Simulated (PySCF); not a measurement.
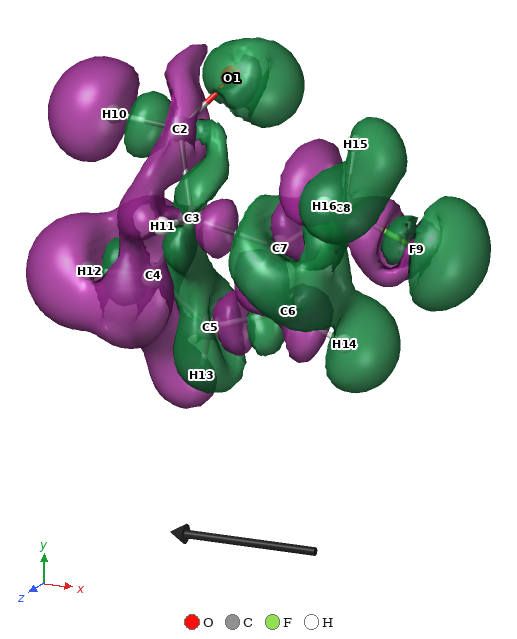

*C7H7FO, SMILES `O=CC1C=CC=C1CF`. Change of the electron density in a uniform field of 0.10 V/Å along −x (arrow), surfaces at ±0.0006 e/Å³ (green: gain, purple: loss).*

Level of theory: B3LYP/6-31+G* (PySCF), at a geometry from GFN2-xTB. No frequency check shows the geometry to be a minimum. The basis has diffuse s and p functions alone, which still leaves polarisabilities too small, most of all across bonds.

Geometry (Å), atoms numbered from 1:

```
O1      -0.7716    2.2090   -0.6593
C2      -1.4166    1.4393   -0.0110
C3      -0.9097    0.1640    0.6194
C4      -1.7755   -1.0096    0.2475
C5      -1.0149   -1.9548   -0.3163
C6       0.3620   -1.5096   -0.3663
C7       0.4549   -0.2835    0.1723
C8       1.6496    0.5915    0.3082
F9       2.7965   -0.0678   -0.0560
H10     -2.4917    1.6094    0.1885
H11     -0.9419    0.3302    1.7027
H12     -2.8346   -1.0271    0.4224
H13     -1.3462   -2.9091   -0.6829
H14      1.1716   -2.0839   -0.7764
H15      1.5576    1.4707   -0.3435
H16      1.7912    0.9240    1.3450
```

### What dipole is induced, and what polarisability does it imply?

The induced dipole is 0.45 D (along the field); α along this axis, from the fields in both directions, is 88 bohr³ (13.0 Å³).

### Which atoms gain and lose the most charge?

Electrons gather most on F9 (Hirshfeld charge changes by −0.005 e) and leave C4 most (+0.005 e); 0.038 electrons are displaced in all.

Run time: the PySCF run behind this (16 atoms in its input) took 3.4 min of wall time on one thread of Intel Xeon at 2.5 GHz (Skylake/Cascade Lake). The host was shared with other jobs, which can slow a run.
